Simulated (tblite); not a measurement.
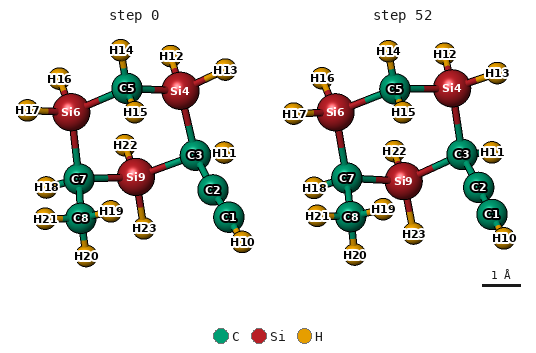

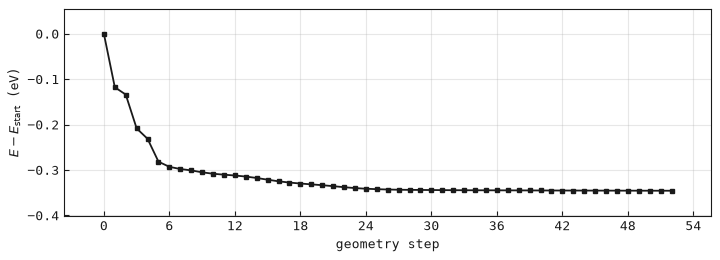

First and last geometry of a relaxation of C₆H₁₄Si₃, with the history of the run. The picture is a ball-and-stick view, seen face on.

Level of theory: tblite 0.8.0, GFN2-xTB geometry optimisation, gas phase. 

Read the history and describe the run.

It converged. The largest move after the best rigid fit is that of H10, 0.19 Å. Largest moves by element: H 0.19 Å, C 0.15 Å, Si 0.13 Å. Some distances before and after: C2–C3 1.486 → 1.438 Å, C3–Si4 1.868 → 1.914 Å, C5–Si6 1.855 → 1.900 Å, C3–Si9 1.882 → 1.914 Å. Among the angles between lasting bonds that change: Si4–C3–Si9 104.5° → 113.3°, Si4–C5–Si6 106.8° → 113.9°, C3–Si4–C5 114.0° → 108.8°. After 52 geometry steps the energy has fallen by 0.345 eV.

The GFN2-xTB geometry optimisation behind this (23 atoms in its input) took 1.1 s of wall time on one thread of Arm Neoverse N1, with a peak memory of 0.18 GiB. The host was shared with other jobs.
